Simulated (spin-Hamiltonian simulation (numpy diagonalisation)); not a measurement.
# Energy levels of Eu²⁺ in a magnetic field

Levels of a spin Hamiltonian for Eu²⁺ with the field along x. Spin S = 7/2; g = 1.9920; no zero-field splitting.

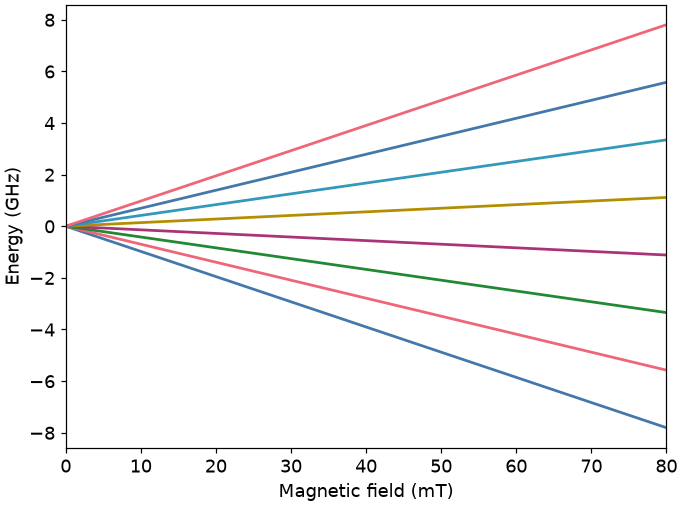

The diagram has 8 levels: 2S + 1 = 8 for the electron spin; the nucleus is left out. At zero field they coincide. No allowed transition of 9.8 GHz occurs in this range of field.

Unless a measurement is named, the values are calculated.
